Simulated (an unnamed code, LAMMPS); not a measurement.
# Molecular dynamics of amorphous 73P2O5-20PbO-7Al2O3 (mol %) (88 atoms), part 3 of 3

How do the atoms of amorphous 73P2O5-20PbO-7Al2O3 (mol %) (88 atoms) move, and what local order do they keep?

unnamed code; Kohn-Sham DFT, LDA, PAW (set soft_2), plane waves.

The cell: 22 P, 3 Pb, 2 Al and 61 O. The quench rate of 10 K/ps far exceeds what a furnace or splat quench reaches. The starting topology of bonds comes from the classical model. Sampling is at Γ alone, for a cell whose shortest periodic width is 11 Å. No spin–orbit coupling is included.

So far. Step 4 (Dynamics at 900 K): Over the second half of 182 fs the temperature averages 888 K with swings of 65 K r.m.s. From first frame to last O has the largest mean square displacement, 0.41 Å² at the end; the farthest move is 1.24 Å. The run spans 0.18 ps, too short for its means to be equilibrium values.

## Step 6: Single point at the last frame

The last frame is solved once more, with the analyses that the dynamics left out.

Contents of input.yaml:

```yaml
crystal:
  lattice:
    - [10.77554, 0.0, 0.0]
    - [0.0, 10.77554, 0.0]
    - [0.0, 0.0, 10.77554]
  atoms:
    - { symbol: P, position: [0.32326, 0.87095, 0.46282] }
    - { symbol: P, position: [0.0583, 0.10694, 0.86516] }
    - { symbol: P, position: [0.3528, 0.72701, 0.02011] }
    - { symbol: P, position: [0.34632, 0.46643, 0.32581] }
    - { symbol: P, position: [0.16274, 0.80733, 0.22799] }
    - { symbol: P, position: [0.52044, 0.14325, 0.41215] }
    - { symbol: P, position: [0.14857, 0.0139, 0.62054] }
    - { symbol: P, position: [0.82172, 0.82549, 0.03897] }
    - { symbol: P, position: [0.76144, 0.07441, 0.50496] }
    - { symbol: P, position: [0.21484, 0.49018, 0.9448] }
    - { symbol: P, position: [0.30315, 0.30382, 0.12378] }
    - { symbol: P, position: [0.98508, 0.63561, 0.37374] }
    - { symbol: P, position: [0.46703, 0.08416, 0.12361] }
    - { symbol: P, position: [0.38694, 0.19028, 0.64264] }
    - { symbol: P, position: [0.75001, 0.56741, 0.82008] }
    - { symbol: P, position: [0.725, 0.31871, 0.38784] }
    - { symbol: P, position: [0.73691, 0.43645, 0.12162] }
    - { symbol: P, position: [0.24067, 0.45992, 0.65298] }
    - { symbol: P, position: [0.0014, 0.78676, 0.60002] }
    - { symbol: P, position: [0.73004, 0.77504, 0.63316] }
    - { symbol: P, position: [0.60651, 0.68802, 0.16002] }
    - { symbol: P, position: [0.98004, 0.01401, 0.10993] }
    - { symbol: Pb, position: [0.09419, 0.31478, 0.37385] }
    - { symbol: Pb, position: [0.67499, 0.08535, 0.81569] }
    - { symbol: Pb, position: [0.86928, 0.3567, 0.68762] }
    - { symbol: Al, position: [0.51561, 0.6815, 0.43499] }
    - { symbol: Al, position: [0.94583, 0.55962, 0.00339] }
    - { symbol: O, position: [0.28325, 0.59942, 0.01278] }
    - { symbol: O, position: [0.04762, 0.91351, 0.56725] }
    - { symbol: O, position: [0.70404, 0.37337, 0.00573] }
    - { symbol: O, position: [0.51608, 0.146, 0.26719] }
    - { symbol: O, position: [0.03735, 0.69334, 0.49374] }
    - { symbol: O, position: [0.13812, 0.17822, 0.9481] }
    - { symbol: O, position: [0.29463, 0.36583, 0.40715] }
    - { symbol: O, position: [0.11928, 0.12097, 0.53483] }
    - { symbol: O, position: [0.86132, 0.77665, 0.57148] }
    - { symbol: O, position: [0.96305, 0.12605, 0.17765] }
    - { symbol: O, position: [0.40692, 0.9639, 0.40525] }
    - { symbol: O, position: [0.78638, 0.17782, 0.38187] }
    - { symbol: O, position: [0.57112, 0.08088, 0.03178] }
    - { symbol: O, position: [0.27288, 0.76291, 0.14109] }
    - { symbol: O, position: [0.77794, 0.16034, 0.61902] }
    - { symbol: O, position: [0.22101, 0.47814, 0.80758] }
    - { symbol: O, position: [0.39076, 0.18023, 0.46193] }
    - { symbol: O, position: [0.40126, 0.37404, 0.2021] }
    - { symbol: O, position: [0.10448, 0.43684, 0.61869] }
    - { symbol: O, position: [0.36499, 0.17577, 0.06612] }
    - { symbol: O, position: [0.00916, 0.99461, 0.96369] }
    - { symbol: O, position: [0.6388, 0.69979, 0.55027] }
    - { symbol: O, position: [0.85205, 0.6657, 0.35617] }
    - { symbol: O, position: [0.71249, 0.36103, 0.24152] }
    - { symbol: O, position: [0.48264, 0.7082, 0.07878] }
    - { symbol: O, position: [0.01788, 0.50657, 0.35005] }
    - { symbol: O, position: [0.21974, 0.85095, 0.35442] }
    - { symbol: O, position: [0.3085, 0.31303, 0.66585] }
    - { symbol: O, position: [0.91396, 0.71955, 0.03075] }
    - { symbol: O, position: [0.71935, 0.76283, 0.12542] }
    - { symbol: O, position: [0.80277, 0.39976, 0.46525] }
    - { symbol: O, position: [0.29903, 0.07985, 0.68117] }
    - { symbol: O, position: [0.36929, 0.777, 0.902] }
    - { symbol: O, position: [0.26746, 0.55647, 0.25779] }
    - { symbol: O, position: [0.24396, 0.90129, 0.57902] }
    - { symbol: O, position: [0.47103, 0.50732, 0.38183] }
    - { symbol: O, position: [0.882, 0.5316, 0.86287] }
    - { symbol: O, position: [0.04291, 0.75203, 0.72725] }
    - { symbol: O, position: [0.69032, 0.58985, 0.94071] }
    - { symbol: O, position: [0.67526, 0.89693, 0.6734] }
    - { symbol: O, position: [0.38796, 0.75338, 0.48664] }
    - { symbol: O, position: [0.8304, 0.96899, 0.45937] }
    - { symbol: O, position: [0.40346, 0.97217, 0.14929] }
    - { symbol: O, position: [0.94124, 0.14988, 0.80113] }
    - { symbol: O, position: [0.60556, 0.05614, 0.48221] }
    - { symbol: O, position: [0.76706, 0.69894, 0.75707] }
    - { symbol: O, position: [0.86741, 0.91562, 0.1357] }
    - { symbol: O, position: [0.28247, 0.37004, 0.99218] }
    - { symbol: O, position: [0.57076, 0.73836, 0.28846] }
    - { symbol: O, position: [0.59146, 0.27337, 0.4249] }
    - { symbol: O, position: [0.76223, 0.86992, 0.92384] }
    - { symbol: O, position: [0.10314, 0.01215, 0.75739] }
    - { symbol: O, position: [0.63051, 0.54797, 0.17285] }
    - { symbol: O, position: [0.09494, 0.91107, 0.14797] }
    - { symbol: O, position: [0.51399, 0.18538, 0.69151] }
    - { symbol: O, position: [0.86835, 0.47833, 0.12599] }
    - { symbol: O, position: [0.70311, 0.47842, 0.72171] }
    - { symbol: O, position: [0.07552, 0.70344, 0.24873] }
    - { symbol: O, position: [0.32634, 0.54752, 0.60774] }
    - { symbol: O, position: [0.18326, 0.27965, 0.17921] }
    - { symbol: O, position: [0.09086, 0.49675, 0.99152] }
kpoints:
  mp_grid: { grid: [1, 1, 1] }
hamiltonian:
  xc: lda
scf:
  occupations: { method: fermi_dirac, width: 0.025 }
output:
  forces: true
  stress: true
  populations: true
  dos:
    method: { smearing: { sigma: 0.1 } }
    de: 0.1
    projected: { site_lists: { Al: [Al], O: [O], P: [P], Pb: [Pb] } }
  eigenvalues: true
  write_density: true
  write_potential: true
  volumetric_format: npy
  elf: true
```

Launch:

```console
> dft run input.yaml --threads 4 --pin off --max-ram 8192MiB --backend cpu --events-out ev --progress --plain --runs-dir out
```

Numbers of over 12 decimals in the logs are rounded to 6 here.

What it wrote:

```text
[...]
Crystal: 88 atoms, lattice volume = 1251.172 Å³
Basis set: ecut = 420 eV, 24405 PW (Γ)
Bands: 350, of which v1, the nominal top of the filled ones, is band 262 counted from 1 (261 counted from 0)
Symmetry: 1 space group operations
[...]
k-points: 1
[...]
SCF iter   1: F=—  HF=-85690.032357 eV  |F-HF|=—  |Δ(HF+E_count)|=         —  Δρ=1.25e-2  dr2=1.74e0  ethr=1.77e-3  ⟨swp⟩=7.0  Hψ=1818  notcnv=0  defer=64
[...]
SCF iter  11: F=-85689.533852 eV  HF=-85689.533852 eV  |F-HF|=5.38e-9  |Δ(HF+E_count)|=   1.01e-7  Δρ=1.77e-6  dr2=3.75e-8  ethr=1.91e-11  ⟨swp⟩=25.0  Hψ=3582  notcnv=0
SCF 1 converged in 11 iterations: F = -85689.533852 eV  dr2 = 3.75e-8
[...]
SCF converged after 11 iterations
Free energy (F): -85689.533852 eV
[...]
Internal energy: -85689.533852 eV  (E = F + TS)
E sigma→0 (E₀):  -85689.533852 eV
Fermi energy:    4.584971 eV
[...]
--- Forces (eV/Å), atoms counted from 1 ---
  atom   1  P      0.48700371     3.46742570    -1.58144430
  atom   2  P     -2.25881169    -0.77123150     0.10677834
  atom   3  P     -0.27417792    -1.25339522     3.86410411
  atom   4  P      1.39062159     0.17006961    -0.68288535
  atom   5  P      1.98278709     1.96504849    -1.23722935
  atom   6  P     -2.45671173     1.04601401    -2.84042720
  atom   7  P      0.99456340     2.25020883    -2.08617821
  atom   8  P     -1.90226764    -3.29269446    -3.36905184
  atom   9  P      0.07530355     3.33305209    -1.62874893
  atom  10  P      4.38794504    -0.81448917     0.33970101
  atom  11  P      2.04431821    -1.72235484    -1.82288647
  atom  12  P     -3.30571706     0.24586814    -2.39942243
  atom  13  P      2.11806136     1.00028996    -0.82560561
  atom  14  P     -4.36673363    -0.17992760    -1.24437959
[...]
atom  87  O     -1.31578371    -0.08710357     0.91723032
  atom  88  O     -3.50096795     0.22700400     1.40934128
  max |Σ_I F_I| component: 1.24e-4 eV/Å
--- Stress (GPa, compression-positive) ---
       -0.724388       1.089816      -1.316416
        1.089815      -0.349277      -1.357578
       -1.316415      -1.357578      -5.727087
  P = ⅓ Tr σ = -2.2669 GPa (-22.669 kbar)
--- Band table (eV) ---
[...]
--- Löwdin populations: 88 sites ---
  site symbol       q [e]
     0      P      2.7942
     1      P      2.9041
     2      P      2.7730
[...]
87      O      6.7600
  spilling = 0.016997 (of n_electrons = 524.000000)
```

Wall time 22 s (4 threads of Arm Neoverse V2, shared host); peak memory 1.4 GiB; 85 s of CPU time.

Numbers from this run:

| Item | Value |
| --- | --- |
| free energy | -85689.5339 eV |
| free energy per atom | -973.7447 eV/atom |
| SCF cycles | 11 |
| pressure | -2.267 GPa |
| r.m.s. force component | 1.516 eV/Å |
| longest force | 5.988 eV/Å |
| Fermi energy | 4.585 eV |
| gap (highest filled to lowest empty level) | 3.059 eV |
| spilling of the projection | 0.017 |

Length of the force by element:

```
element  coordination  atoms  mean length of the force (eV/Å)  spread  least  most
     Al           all      2                             2.81   0.564   2.24  3.37
      O           all     61                             1.90   0.976  0.243  4.37
      P           all     22                             3.57    1.10   1.56  5.99
     Pb           all      3                             1.23  0.0756   1.12  1.30
```

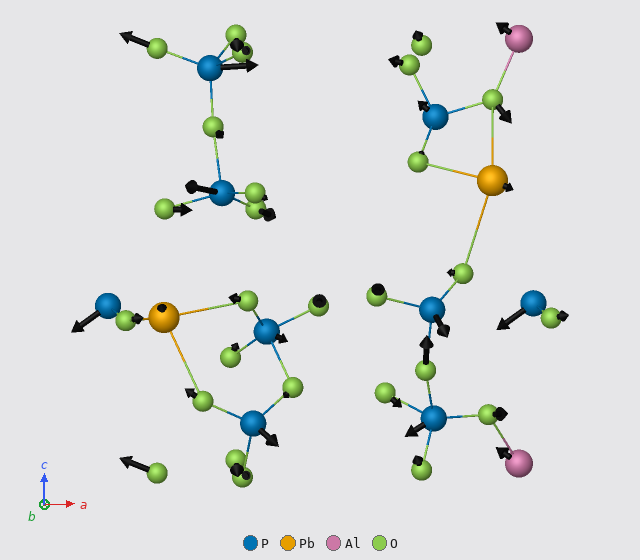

Forces as arrows; the longest in the cell is 5.99 eV/Å. Drawn is a slice 4 Å thick, seen along the normal of the ac plane. Bonds to atoms that aren't drawn are left out.

Density of states as counts of states in windows of 1 eV (from the Fermi level), total and the larger projections:

```
from (eV)  to (eV)  total   O p  P p  O s
      -14      -13    7.4   4.4  1.2  0.8
      -13      -12   10.7   6.7  2.0  0.8
      -12      -11   12.0   7.9  2.4  0.7
      -11      -10   15.0   9.9  2.9  0.6
      -10       -9   16.4  10.2  2.1  0.9
       -9       -8   18.0  12.8  1.9  1.9
       -8       -7   40.0  30.5  3.5  3.4
       -7       -6   46.4  38.0  2.9  3.1
       -6       -5   50.6  43.6  2.2  2.3
       -5       -4   54.1  48.5  1.8  1.5
       -4       -3   49.6  45.3  1.5  0.7
       -3       -2   36.9  34.2  0.8  0.3
       -2       -1    4.9   4.6  0.1  0.0
       -1        1    0.0   0.0  0.0  0.0
        1        2    4.7   0.7  0.3  0.6
        2        3   10.6   1.5  1.2  1.3
        3        4   21.6   3.4  4.5  2.5
        4        5   24.7   4.4  7.2  2.3
```

Between -26 and -14 eV lie 162 more states.

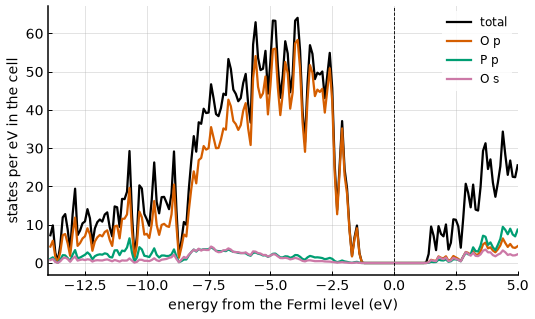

Total and projected density of states, with the broadening of the input.

The levels nearest the highest filled one (over half full), pooled over k-points and spins:

```
level less the highest filled one (eV)  occupation
                                -0.598           2
                                -0.576           2
                                -0.546           2
                                -0.419           2
                                -0.340           2
                                     0           2
                                  3.06           0
                                  3.36           0
                                  3.61           0
                                  3.92           0
                                  4.09           0
                                  4.37           0
```

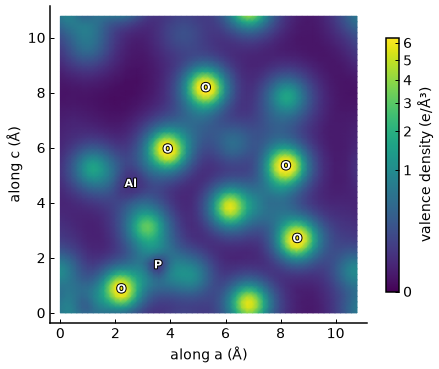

Valence density in the ac plane at fractional y = 0.693, with atoms of P and Al and O within 0.2 Å of it. It is the smooth field of the valence electrons, not physical close to the nuclei. The map starts off the cell's origin, so that atoms lie inside it. The colour scale is stretched toward low values.

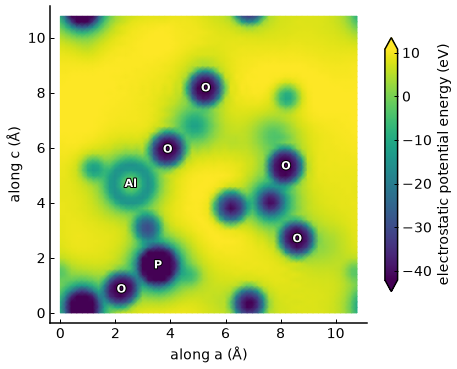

Electrostatic potential energy in the ac plane at fractional y = 0.693, with atoms of P and Al and O within 0.2 Å of it. With pseudopotentials it is smooth inside the atoms' cores, unlike the true potential. The map starts off the cell's origin, so that atoms lie inside it.

A closer look about P18, which bears the longest force: 8 atoms, nearest first, numbered in the order of the input, with positions taken from that point.

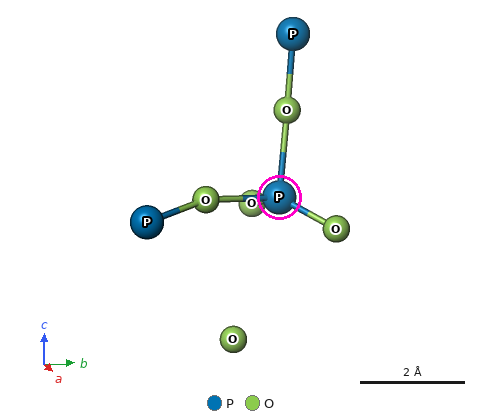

The atoms of the table, within 3.3 Å (arrows a, b, c point along x, y, z); some may hide others; the central atom is ringed.

```
atom      x      y      z  distance (Å)  bonds     Fx     Fy  Fz (eV/Å)
 P18   0.00   0.00   0.00          0.00      4  -3.90  -4.40       1.15
 O86   0.92   0.94  -0.49          1.41      1   1.93   2.08      -0.97
 O46  -1.47  -0.25  -0.37          1.53      2   2.29   0.10      -0.13
 O43  -0.21   0.20   1.67          1.69      2   0.66   0.52      -0.75
 O55   0.73  -1.58   0.14          1.75      2   0.58  -0.08      -0.31
 O34   0.58  -1.01  -2.65          2.90      2  -1.32   0.67       0.21
 P10  -0.28   0.33   3.14          3.17      4   4.39  -0.81       0.34
 P14   1.58  -2.91  -0.11          3.31      4  -4.37  -0.18      -1.24
```

The column of bonds counts only the pairs O-P within 2.11 Å, O-Pb within 2.82 Å, O-Al within 2.38 Å; other neighbours, such as metal atoms beside each other in a compound, aren't counted, and periodic images can show an atom twice.

## Step 7: What came out

```
mean temperature, second half                    : 887.9 K
temperature swing, second half                   : 64.96 K
free energy per atom                             : -973.7447 eV/atom
pressure                                         : -2.267 GPa
r.m.s. force component                           : 1.516 eV/Å
gap (highest filled to lowest empty level) : 3.059 eV
wall time of the 3 DFT runs                      : 25 min
```

**Reading.** Over the second half of 182 fs the temperature averages 888 K with swings of 65 K r.m.s. The run spans 0.18 ps, too short for its means to be equilibrium values. Counting bonds to P and Al alone, not to Pb, 59 % of the oxygens join two of these atoms and 41 % one. The highest filled and lowest empty levels differ by 3.06 eV (at Γ alone); a local or semilocal functional narrows such gaps, while the missing spin–orbit coupling widens them for these heavy elements, so the errors pull opposite ways. In a disordered cell it changes from sample to sample, and tail or defect levels can set it.

What to keep in mind: The stress is far from hydrostatic: its diagonal is -0.7, -0.3, -5.7 GPa, compression counted positive. The pressure of -2.3 GPa is that of one thermal frame at a volume set beforehand, without the kinetic term.

[Logs are printed without paths, hosts, clocks, repeated set-up lines and the standing remarks that a program may print on its own settings, such as how far it seeks lower states.]

[Hosts, paths, dates, database ids (printed as entryN), source tags and the programs' standing remarks are cut or masked in the printed files.]
